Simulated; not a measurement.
# Be2Ag: a trial structure relaxed

Aim: relax Be2Ag from this start, random cell with space group Cmcm (No. 63), and see where it ends.

Computed with an electronic-structure code (DFT PBE, scalar-relativistic, plane waves, PAW, unless a step's input says otherwise).

## 1. The structure to begin with

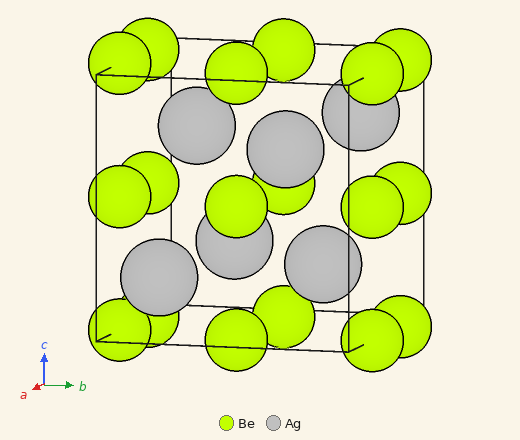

Start, viewed slightly off an axis; beryllium green, silver light grey. Atoms on the faces are drawn again on the opposite ones. The cell drawn here is the conventional one.

Structure file:

```cif
data_structure
_symmetry_space_group_name_H-M 'Cmcm'
_symmetry_Int_Tables_number 63
_cell_length_a 5.3886
_cell_length_b 5.2677
_cell_length_c 5.3975
_cell_angle_alpha 90.000
_cell_angle_beta 90.000
_cell_angle_gamma 90.000
_cell_volume 153.21
loop_
_atom_site_label
_atom_site_type_symbol
_atom_site_symmetry_multiplicity
_atom_site_Wyckoff_symbol
_atom_site_fract_x
_atom_site_fract_y
_atom_site_fract_z
_atom_site_occupancy
Be1 Be 8 e 0.31384 0.00000 0.00000 1
Ag1 Ag 4 c 0.50000 0.75000 0.25000 1
```

## 2. A loose first relaxation

Contents of input.yaml:

```yaml
crystal:
  lattice:
    - [2.6943173448, -2.6338732835, 0.0]
    - [2.6943173448, 2.6338732835, 0.0]
    - [0.0, 0.0, 5.3975177791]
  atoms:
    - { symbol: Be, position: [0.313844523, 0.313844523, 0.0] }
    - { symbol: Be, position: [0.686155477, 0.686155477, 0.0] }
    - { symbol: Be, position: [0.313844523, 0.313844523, 0.5] }
    - { symbol: Be, position: [0.686155477, 0.686155477, 0.5] }
    - { symbol: Ag, position: [0.75, 0.25, 0.25] }
    - { symbol: Ag, position: [0.25, 0.75, 0.75] }
basis:
  ecutwfc: 420
kpoints:
  mp_grid: { grid: [4, 4, 4] }
hamiltonian:
  xc: pbe
scf:
  occupations: { method: gaussian, width: 0.1 }
  lower_state_search: "off"
output:
  forces: true
  stress: true
  eigenvalues: true
relax:
  adjacent_minimum: "off"
  f_tol: 0.04
  max_steps: 70
  cell: { stress_tol: 0.4 }
```

On the command line:

```
> dft run input.yaml --threads 1 --pin off --max-ram 2560MiB --backend cpu --events-out ev --progress --plain --runs-dir out
```

Output:

```text
Warning: RAYON_NUM_THREADS=1 ignored (pool sized by the plan → 1); use --threads N
Engine: dft, aarch64-unknown-linux-gnu
Pseudopotentials: kind: paw
Pseudopotential: Be, paw, valence charge 2, recommended cutoff 420 eV (normal), Be.paw
Pseudopotential: Ag, paw, valence charge 19, recommended cutoff 420 eV (normal), Ag.paw
Functional definition: PBE
  parameter kappa = 0.804
  parameter beta = 0.06672455060314922
  exchange = pbe_x(kappa = kappa, mu = beta*pi^2/3)
  correlation = pbe_c(beta = beta)
Crystal: 6 atoms, lattice volume = 76.607 Å³
Basis set: ecut = 420 eV, 1483 PW (Γ), exchange–correlation on 54×54×80 points (8 copies of the dense FFT grid, shifted against one another)
Bands: 29, of which v1, the nominal top of the filled ones, is band 23 counted from 1 (22 counted from 0)
Symmetry: 8 space group operations
Space group: Cmcm (ITA 63), of the structure as read, at distance tolerance 4.2e-5 Å
k-points: 21 of 64
Non-local potential: Be, projectors of the file, l = 0: 2, l = 1: 2, l = 2: 1
Non-local potential: Ag, projectors of the file, l = 0: 3, l = 1: 2, l = 2: 2, l = 3: 1
PAW form: soft (Blöchl's): semilocal exchange-correlation on the pseudo side does not see the compensation charge
PAW one-centre angular grid: Be, 110 points (default); XC on 64 Gauss nodes
PAW one-centre angular grid: Ag, 590 points (default); XC on 64 Gauss nodes
Initial density: superposition of atomic densities (neutral atoms: chi_scale 0, normalization atom), corrected by the library's trained network
Initial wavefunctions: pseudopotential atomic-orbital guess
Functional: x = pbe(κ = 0.804, μ = 0.2195149727645171), c = pbe(β = 0.06672455060314922)
SCF iter   1: F=—  HF=-15547.300799 eV  |F-HF|=—  |Δ(HF+E_count)|=         —  Δρ=4.46e-3  dr2=1.79e-2  ethr=1.77e-3  ⟨swp⟩=6.5  Hψ=2823  notcnv=0
preconditioner: auto → Kerker (q_TF=auto, 2.506 Å⁻¹)  [metal: Δε(μ)=0.073 eV  Ē_g=8.925 eV  σ=0.100 eV  W_gap=0.39  n_scr=20 (ndim 8)  ℏωp=23.2 eV  f_vac=0.000  D(μ)=2.83/eV (n_scr^D=20)]
SCF iter   2: F=—  HF=-15547.298053 eV  |F-HF|=—  |Δ(HF+E_count)|=   2.75e-3  Δρ=2.16e-3  dr2=3.64e-3  ethr=3.88e-5  ⟨swp⟩=2.3  Hψ=1087  notcnv=0
SCF iter   3: F=—  HF=-15547.297495 eV  |F-HF|=—  |Δ(HF+E_count)|=   5.58e-4  Δρ=8.08e-4  dr2=5.93e-4  ethr=7.91e-6  ⟨swp⟩=2.0  Hψ=899  notcnv=0
SCF iter   4: F=—  HF=-15547.297462 eV  |F-HF|=—  |Δ(HF+E_count)|=   3.29e-5  Δρ=2.09e-4  dr2=3.00e-5  ethr=1.29e-6  ⟨swp⟩=2.1  Hψ=885  notcnv=0
SCF iter   5: F=—  HF=-15547.297485 eV  |F-HF|=—  |Δ(HF+E_count)|=   2.27e-5  Δρ=5.87e-5  dr2=2.87e-6  ethr=6.53e-8  ⟨swp⟩=2.5  Hψ=1001  notcnv=0
SCF iter   6: F=—  HF=-15547.297485 eV  |F-HF|=—  |Δ(HF+E_count)|=   2.68e-7  Δρ=1.69e-5  dr2=3.24e-7  ethr=6.23e-9  ⟨swp⟩=2.0  Hψ=890  notcnv=0
SCF iter   7: F=-15547.297485 eV  HF=-15547.297485 eV  |F-HF|=3.29e-9  |Δ(HF+E_count)|=   6.33e-8  Δρ=4.78e-6  dr2=2.22e-8  ethr=2.17e-10  ⟨swp⟩=6.9  Hψ=2499  notcnv=0
SCF 1 converged in 7 iterations: F = -15547.297485 eV  dr2 = 2.22e-8
relax step   1: F+E_penalty+E_count = -15547.29748490 eV  Δ(F+E_penalty+E_count) = +0.000e0 eV  max|allowed force component| = 3.476e0 eV/Å  Δτ_max = 0.0000 Å  P = +16.494 GPa  Ω = 76.607 Å³  (7 SCF iters, dr2 threshold 1.00e-7 eV, accepted)
Crystal: 6 atoms, lattice volume = 78.588 Å³
Basis set: ecut = 420 eV, 1563 PW (Γ), exchange–correlation on 54×54×80 points (8 copies of the dense FFT grid, shifted against one another)
Initial density: handed on by an earlier stage of this run
Initial wavefunctions: those handed on with the density
iter 1 solved again at ethr=5.43e-4 eV; its pass at ethr=3.10e-3 eV (dr2=2.50e-1 eV) is discarded
SCF iter   1: F=—  HF=-15548.553628 eV  |F-HF|=—  |Δ(HF+E_count)|=         —  Δρ=1.84e-2  dr2=2.49e-1  ethr=5.43e-4  ⟨swp⟩=1.0  Hψ=3227  notcnv=0
preconditioner: auto → Kerker (q_TF=auto, 2.495 Å⁻¹)  [metal: Δε(μ)=0.083 eV  Ē_g=8.849 eV  σ=0.100 eV  W_gap=0.41  n_scr=20 (ndim 8)  ℏωp=22.9 eV  f_vac=0.000  D(μ)=2.84/eV (n_scr^D=24)]
SCF iter   2: F=—  HF=-15548.497539 eV  |F-HF|=—  |Δ(HF+E_count)|=   5.61e-2  Δρ=1.00e-2  dr2=6.45e-2  ethr=5.42e-4  ⟨swp⟩=3.0  Hψ=1034  notcnv=0
preconditioner: auto → Resta (q_TF=auto, 2.495 Å⁻¹)  ε∞=7.9  [insulator: Δε(μ)=0.102 eV  Ē_g=8.752 eV  σ=0.100 eV  W_gap=0.52  n_scr=20 (ndim 8)  ℏωp=22.9 eV  f_vac=0.000  D(μ)=2.82/eV (n_scr^D=24)  ε∞_Penn≈7.9]
SCF iter   3: F=—  HF=-15548.480437 eV  |F-HF|=—  |Δ(HF+E_count)|=   1.71e-2  Δρ=3.33e-3  dr2=9.71e-3  ethr=1.40e-4  ⟨swp⟩=2.6  Hψ=996  notcnv=0
SCF iter   4: F=—  HF=-15548.478141 eV  |F-HF|=—  |Δ(HF+E_count)|=   2.30e-3  Δρ=6.49e-4  dr2=3.53e-4  ethr=2.11e-5  ⟨swp⟩=2.0  Hψ=905  notcnv=0
SCF iter   5: F=—  HF=-15548.478091 eV  |F-HF|=—  |Δ(HF+E_count)|=   5.04e-5  Δρ=1.39e-4  dr2=1.30e-5  ethr=7.67e-7  ⟨swp⟩=2.2  Hψ=988  notcnv=0
SCF iter   6: F=-15548.478093 eV  HF=-15548.478093 eV  |F-HF|=1.39e-8  |Δ(HF+E_count)|=   2.24e-6  Δρ=2.27e-5  dr2=3.69e-7  ethr=1.30e-9  ⟨swp⟩=5.0  Hψ=2756  notcnv=0
SCF 2 converged in 6 iterations: F = -15548.478093 eV  dr2 = 3.69e-7
relax step   2: F+E_penalty+E_count = -15548.47809306 eV  Δ(F+E_penalty+E_count) = -1.181e0 eV  max|allowed force component| = 1.877e0 eV/Å  Δτ_max = 0.1419 Å  P = +6.638 GPa  Ω = 78.588 Å³  energy of the carried Pulay correction = -5.982e-4 eV  (6 SCF iters, dr2 threshold 6.00e-7 eV, accepted)
Crystal: 6 atoms, lattice volume = 78.066 Å³
Basis set: ecut = 420 eV, 1499 PW (Γ), exchange–correlation on 54×54×80 points (8 copies of the dense FFT grid, shifted against one another)
iter 1 solved again at ethr=3.87e-4 eV; its pass at ethr=3.10e-3 eV (dr2=1.78e-1 eV) is discarded
SCF iter   1: F=—  HF=-15549.242205 eV  |F-HF|=—  |Δ(HF+E_count)|=         —  Δρ=1.58e-2  dr2=1.77e-1  ethr=3.87e-4  ⟨swp⟩=1.0  Hψ=3316  notcnv=0
preconditioner: auto → Kerker (q_TF=auto, 2.498 Å⁻¹)  [metal: Δε(μ)=0.031 eV  Ē_g=8.698 eV  σ=0.100 eV  W_gap=0.17  n_scr=22 (ndim 8)  ℏωp=23.0 eV  f_vac=0.000  D(μ)=4.46/eV (n_scr^D=40)]
SCF iter   2: F=—  HF=-15549.201164 eV  |F-HF|=—  |Δ(HF+E_count)|=   4.10e-2  Δρ=9.22e-3  dr2=5.84e-2  ethr=3.85e-4  ⟨swp⟩=1.0  Hψ=609  notcnv=0
SCF iter   3: F=—  HF=-15549.184754 eV  |F-HF|=—  |Δ(HF+E_count)|=   1.64e-2  Δρ=2.02e-3  dr2=3.19e-3  ethr=1.27e-4  ⟨swp⟩=2.1  Hψ=920  notcnv=0
SCF iter   4: F=—  HF=-15549.184196 eV  |F-HF|=—  |Δ(HF+E_count)|=   5.58e-4  Δρ=7.77e-4  dr2=5.05e-4  ethr=6.94e-6  ⟨swp⟩=2.7  Hψ=1161  notcnv=0
SCF iter   5: F=—  HF=-15549.184080 eV  |F-HF|=—  |Δ(HF+E_count)|=   1.16e-4  Δρ=2.60e-4  dr2=6.55e-5  ethr=1.10e-6  ⟨swp⟩=2.6  Hψ=936  notcnv=0
SCF iter   6: F=—  HF=-15549.184070 eV  |F-HF|=—  |Δ(HF+E_count)|=   9.90e-6  Δρ=8.16e-5  dr2=5.78e-6  ethr=1.42e-7  ⟨swp⟩=2.4  Hψ=911  notcnv=0
SCF iter   7: F=-15549.184069 eV  HF=-15549.184069 eV  |F-HF|=2.21e-8  |Δ(HF+E_count)|=   6.29e-7  Δρ=1.23e-5  dr2=1.85e-7  ethr=1.30e-9  ⟨swp⟩=2.6  Hψ=2258  notcnv=0
SCF 3 converged in 7 iterations: F = -15549.184069 eV  dr2 = 1.85e-7
relax step   3: F+E_penalty+E_count = -15549.18406904 eV  Δ(F+E_penalty+E_count) = -7.060e-1 eV  max|allowed force component| = 1.043e0 eV/Å  Δτ_max = 0.1540 Å  P = +2.240 GPa  Ω = 78.066 Å³  energy of the carried Pulay correction = -4.421e-4 eV  (7 SCF iters, dr2 threshold 6.00e-7 eV, accepted)
[... from here on, the SCF cycles and remarks between the steps are left out ...]
relax step   4: F+E_penalty+E_count = -15549.72033285 eV  Δ(F+E_penalty+E_count) = -5.363e-1 eV  max|allowed force component| = 8.053e-1 eV/Å  Δτ_max = 0.1448 Å  P = -0.320 GPa  Ω = 76.464 Å³  energy of the carried Pulay correction = +4.370e-5 eV  (6 SCF iters, dr2 threshold 6.00e-7 eV, accepted)
relax step   5: F+E_penalty+E_count = -15550.24884542 eV  Δ(F+E_penalty+E_count) = -5.285e-1 eV  max|allowed force component| = 6.693e-1 eV/Å  Δτ_max = 0.1631 Å  P = -0.171 GPa  Ω = 73.165 Å³  energy of the carried Pulay correction = +1.077e-3 eV  (6 SCF iters, dr2 threshold 6.00e-7 eV, accepted)
relax step   6: F+E_penalty+E_count = -15550.58297304 eV  Δ(F+E_penalty+E_count) = -3.341e-1 eV  max|allowed force component| = 4.536e-1 eV/Å  Δτ_max = 0.1954 Å  P = +1.738 GPa  Ω = 69.478 Å³  energy of the carried Pulay correction = +2.287e-3 eV  (6 SCF iters, dr2 threshold 6.00e-7 eV, accepted)
relax step   7: F+E_penalty+E_count = -15550.66025576 eV  Δ(F+E_penalty+E_count) = -7.728e-2 eV  max|allowed force component| = 2.586e-1 eV/Å  Δτ_max = 0.2000 Å  P = +1.755 GPa  Ω = 68.135 Å³  energy of the carried Pulay correction = +2.743e-3 eV  (6 SCF iters, dr2 threshold 6.00e-7 eV, accepted)
relax step   8: F+E_penalty+E_count = -15550.68114093 eV  Δ(F+E_penalty+E_count) = -2.089e-2 eV  max|allowed force component| = 1.255e-1 eV/Å  Δτ_max = 0.0234 Å  P = +0.875 GPa  Ω = 68.509 Å³  energy of the carried Pulay correction = +2.615e-3 eV  (5 SCF iters, dr2 threshold 6.00e-7 eV, accepted)
relax step   9: F+E_penalty+E_count = -15550.69081914 eV  Δ(F+E_penalty+E_count) = -9.678e-3 eV  max|allowed force component| = 1.037e-2 eV/Å  Δτ_max = 0.0974 Å  P = +0.100 GPa  Ω = 68.657 Å³  energy of the carried Pulay correction = +2.565e-3 eV  (6 SCF iters, dr2 threshold 6.00e-7 eV, accepted)
relax step  10: F+E_penalty+E_count = -15550.69160891 eV  Δ(F+E_penalty+E_count) = -7.898e-4 eV  max|allowed force component| = 9.336e-3 eV/Å  Δτ_max = 0.0410 Å  P = -0.057 GPa  Ω = 68.558 Å³  energy of the carried Pulay correction = +2.598e-3 eV  (5 SCF iters, dr2 threshold 6.00e-7 eV, accepted)
relax step  11: F+E_penalty+E_count = -15550.69201121 eV  Δ(F+E_penalty+E_count) = -4.023e-4 eV  max|allowed force component| = 1.033e-3 eV/Å  Δτ_max = 0.0090 Å  P = +0.031 GPa  Ω = 68.528 Å³  energy of the carried Pulay correction = +2.609e-3 eV  (4 SCF iters, dr2 threshold 6.00e-7 eV, accepted)
relax step  12: F+E_penalty+E_count = -15550.74112157 eV  Δ(F+E_penalty+E_count) = -4.911e-2 eV  max|allowed force component| = 5.879e-3 eV/Å  Δτ_max = 0.0000 Å  P = +1.159 GPa  Ω = 68.528 Å³  stress off target by 3.22e0 GPa  SCF on the basis re-selected at this cell (its energy is not comparable with the rows above)  (6 SCF iters)
relax step  13: F+E_penalty+E_count = -15550.75096946 eV  Δ(F+E_penalty+E_count) = -9.848e-3 eV  max|allowed force component| = 7.728e-3 eV/Å  Δτ_max = 0.0135 Å  P = +0.366 GPa  Ω = 68.965 Å³  energy of the carried Pulay correction = -1.505e-4 eV  (5 SCF iters, dr2 threshold 6.00e-7 eV, accepted)
relax step  14: F+E_penalty+E_count = -15550.75289931 eV  Δ(F+E_penalty+E_count) = -1.930e-3 eV  max|allowed force component| = 7.705e-3 eV/Å  Δτ_max = 0.0399 Å  P = +0.018 GPa  Ω = 69.121 Å³  energy of the carried Pulay correction = -2.035e-4 eV  (5 SCF iters, dr2 threshold 6.00e-7 eV, accepted)
relax step  15: F+E_penalty+E_count = -15550.75328807 eV  Δ(F+E_penalty+E_count) = -3.888e-4 eV  max|allowed force component| = 6.711e-3 eV/Å  Δτ_max = 0.0463 Å  P = +0.015 GPa  Ω = 69.080 Å³  energy of the carried Pulay correction = -1.882e-4 eV  (7 SCF iters, accepted)
iter 1 solved again at ethr=3.06e-8 eV; its pass at ethr=3.10e-3 eV (dr2=1.41e-5 eV) is discarded
SCF iter   1: F=—  HF=-15550.753331 eV  |F-HF|=—  |Δ(HF+E_count)|=         —  Δρ=4.53e-5  dr2=1.80e-7  ethr=3.06e-8  ⟨swp⟩=2.9  Hψ=4174  notcnv=0
preconditioner: auto → Resta (q_TF=auto, 2.550 Å⁻¹)  ε∞=8.6  [insulator: Δε(μ)=0.186 eV  Ē_g=8.902 eV  σ=0.100 eV  W_gap=0.79  n_scr=22 (ndim 8)  ℏωp=24.5 eV  f_vac=0.000  D(μ)=1.33/eV (n_scr^D=2)  ε∞_Penn≈8.6]
SCF iter   2: F=—  HF=-15550.753448 eV  |F-HF|=—  |Δ(HF+E_count)|=   1.17e-4  Δρ=2.28e-5  dr2=4.40e-8  ethr=3.91e-10  ⟨swp⟩=2.0  Hψ=905  notcnv=0
SCF iter   3: F=-15550.753448 eV  HF=-15550.753448 eV  |F-HF|=6.69e-10  |Δ(HF+E_count)|=   2.70e-7  Δρ=2.90e-6  dr2=3.28e-9  ethr=8.35e-12  ⟨swp⟩=3.1  Hψ=2376  notcnv=0
SCF 16 converged in 3 iterations: F = -15550.753448 eV  dr2 = 3.28e-9
relax step  16: F+E_penalty+E_count = -15550.75344828 eV  Δ(F+E_penalty+E_count) = -1.602e-4 eV  max|allowed force component| = 6.698e-3 eV/Å  Δτ_max = 0.0000 Å  P = +0.017 GPa  Ω = 69.080 Å³  stress off target by 2.65e-1 GPa  SCF on the basis re-selected at this cell (its energy is not comparable with the rows above)  (3 SCF iters)
basis re-selected at this cell: Δ(F+E_penalty+E_count) = -1.602e-4 eV, ΔP = +0.002 GPa vs the last step (what re-selecting the basis moved, of the pressure what is left beyond the Pulay correction that the steps carried, after the strain that the cell walked since its last selection, with what the two solves' SCF thresholds leave and, on support functions, any second-order correction that the steps lacked; it is no measure of the basis error at this ecutwfc). This SCF's stress stands 2.65e-1 GPa from its target on what of the cell is left free (relax.cell.stress_tol is 4.00e-1 GPa) and its largest allowed force component is 6.70e-3 eV/Å (relax.f_tol is 4.00e-2 eV/Å): within both
SCF converged after 3 iterations
Free energy (F): -15550.753448 eV
Harris-Foulkes:  -15550.753448 eV  (|F-HF|=6.69e-10)
Internal energy: -15550.746802 eV  (E = F + TS)
E sigma→0 (E₀):  -15550.750125 eV
Entropy (-TS):   -0.006647 eV (-1.108 meV/atom)
Fermi energy:    12.386730 eV
--- Per-component energies (eV) ---
  E_band       = -626.809359
  E_kinetic    = 1127.413843
  E_local      = -6134.194266  (includes V_loc(G=0)·N_el)
  E_nonlocal   = 171.625103
  E_hartree    = 2789.565320
  E_xc         = -448.052309
  E_vxc        = -552.365933  (∫ρ·V_xc dr)
  E_paw        = -8035.935374  (= ΣΔE_a)
  E_vpaw       = -818.425132  (= ΣTr[D̂ρ^β])
  E_aug_tail   = 0.000655  (compensation charges beyond the density's cutoff)
  E_ewald      = -5021.169775
  E_smearing   = -0.006647  (= −TS)
  E_closure    = 0.000000  (closes the sum)
  Σ components = -15550.753448   (vs F -15550.753448, Δ=0.00e0)
--- Forces (eV/Å), atoms counted from 1 ---
  atom   1  Be    -0.00640080    -0.00000000    -0.00000000
  atom   2  Be     0.00640080     0.00000000     0.00000000
  atom   3  Be    -0.00640080    -0.00000000    -0.00000000
  atom   4  Be     0.00640080     0.00000000     0.00000000
  atom   5  Ag    -0.00000000    -0.00669836    -0.00000000
  atom   6  Ag     0.00000000     0.00669836     0.00000000
  max |Σ_I F_I| component: 0.00e0 eV/Å
--- Stress (GPa, compression-positive) ---
       -0.157734      -0.000000      -0.000000
       -0.000000       0.265027      -0.000000
       -0.000000      -0.000000      -0.056672
  P = ⅓ Tr σ = 0.0169 GPa (0.169 kbar)
--- Band table (eV; the first three rows and the last of 21) ---
  k-point 0: bands = ["-80.5716", "-80.5519", "-44.1573", "-44.0049", "-44.0033", "-43.9832", "-43.9814", "-43.9294", "2.8158", "5.5971", "5.9662", "6.0957", "6.0958", "6.2470", "6.2536", "7.1740", "7.1750", "8.0072", "8.0446", "8.0540", "10.8721", "14.7768", "14.7808", "14.8549", "14.8746", "14.9480", "14.9666", "16.8169", "16.9022"]
  k-point 1: bands = ["-80.5687", "-80.5547", "-44.1243", "-44.0017", "-44.0001", "-43.9866", "-43.9846", "-43.9629", "3.1425", "5.2310", "5.8917", "6.3093", "6.3148", "6.3822", "6.3859", "7.0210", "7.0232", "7.6010", "7.6709", "7.7046", "12.0001", "14.8009", "14.8063", "14.9150", "14.9302", "15.5496", "15.5643", "16.8318", "16.8929"]
  k-point 2: bands = ["-80.5617", "-80.5617", "-44.0442", "-44.0442", "-43.9939", "-43.9939", "-43.9924", "-43.9924", "4.0354", "4.0354", "6.6629", "6.6629", "6.6791", "6.6791", "6.6918", "6.6918", "6.9324", "6.9324", "6.9617", "6.9617", "14.5246", "14.5246", "14.8587", "14.8587", "14.8682", "14.8682", "16.8631", "16.8631", "17.2505"]
  k-point 20: bands = ["-80.5617", "-80.5617", "-44.0440", "-44.0440", "-43.9949", "-43.9949", "-43.9946", "-43.9946", "5.6276", "5.6276", "5.7716", "5.7716", "6.5700", "6.5700", "6.8914", "6.8914", "7.3721", "7.3721", "8.2996", "8.2996", "8.6675", "8.6675", "12.4771", "12.4771", "16.3967", "16.3967", "17.0284", "17.0284", "17.8659"]
--- Relaxed structure (14 steps of the walk, 14 accepted, 2 SCFs on fresh bases) ---
  F+E_penalty+E_count = -15550.75344828 eV   max|allowed force component| = 6.698e-3 eV/Å   (the final SCF, on the basis selected at the relaxed cell)
  cell:  # Å, volume = 69.0804 Å³
    - [3.366864216575819, -1.9391872959404381, 0.0]
    - [3.366864216575819, 1.9391872959404381, 0.0]
    - [0.0, 0.0, 5.290290705426326]
  atoms:
    - { symbol: Be, position: [0.3334459334341602, 0.3334459334341602, 8.54875768319774e-36] }
    - { symbol: Be, position: [0.6665540665658399, 0.6665540665658399, -6.058467401570572e-35] }
    - { symbol: Be, position: [0.3334459334341602, 0.3334459334341602, 0.5] }
    - { symbol: Be, position: [0.6665540665658399, 0.6665540665658399, 0.5] }
    - { symbol: Ag, position: [0.9910684813171605, 0.008931518682839368, 0.25] }
    - { symbol: Ag, position: [0.008931518682839368, 0.9910684813171605, 0.75] }
```

Run time: 40 s. Hardware: 1 thread of Arm Neoverse V2, shared host; peak memory 0.35 GiB.

Relaxation path:

```
step  energy from step 1 (eV/cell)  largest force component (eV/Å)  pressure (GPa)  volume (Å³)
   1                        0.0000                          3.4757           16.49        76.61
   2                       -1.1806                          1.8773            6.64        78.59
   3                       -1.8866                          1.0434            2.24        78.07
   4                       -2.4228                          0.8053           -0.32        76.46
   5                       -2.9514                          0.6693           -0.17        73.16
   6                       -3.2855                          0.4536            1.74        69.48
   7                       -3.3628                          0.2586            1.76        68.13
   8                       -3.3837                          0.1255            0.88        68.51
   9                       -3.3933                          0.0104            0.10        68.66
  10                       -3.3941                          0.0093           -0.06        68.56
  11                       -3.3945                          0.0010            0.03        68.53
  12                       -3.4436                          0.0059            1.16        68.53
  13                       -3.4535                          0.0077            0.37        68.96
  14                       -3.4554                          0.0077            0.02        69.12
  15                       -3.4558                          0.0067            0.01        69.08
  16                       -3.4560                          0.0067            0.02        69.08
```

Step 1 is the start. Steps 12, 16 each repeat the geometry before them on a plane-wave basis chosen anew, so the energy can jump there without any move.

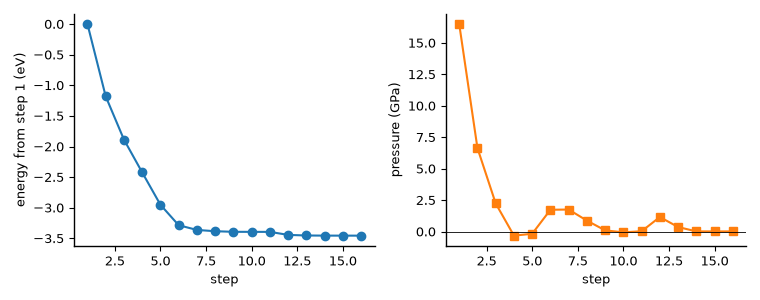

Energy and pressure along the relaxation.

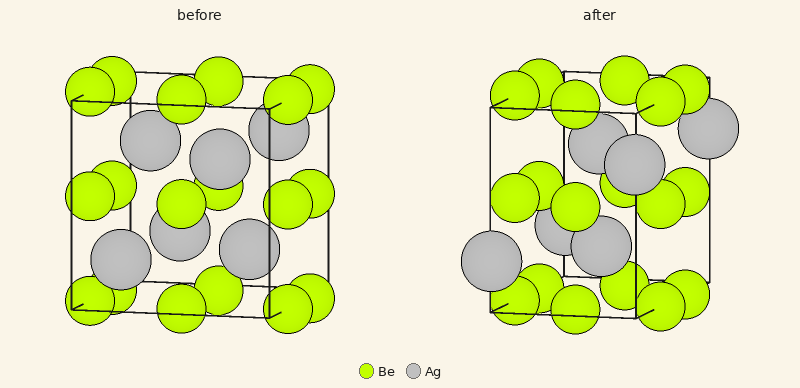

The structure before (left) and after (right) the relaxation, drawn at the same scale.

Lengths and angles in the start's conventional setting:

|  | before | after | change |
| --- | --- | --- | --- |
| a (Å) | 5.389 | 6.734 | +25.0 % |
| b (Å) | 5.268 | 3.878 | -26.4 % |
| c (Å) | 5.398 | 5.290 | -2.0 % |
| volume (Å³/atom) | 12.77 | 11.51 | -9.8 % |
| shortest distance (Å) | 2.006 | 2.241 | +11.7 % |
| space group (0.01 Å) | Cmcm | Cmcm | same |

Forces and stress were held to the start's 8 operations: a distortion of lower symmetry was not tested.

(Part 1 of 2 ends here.)
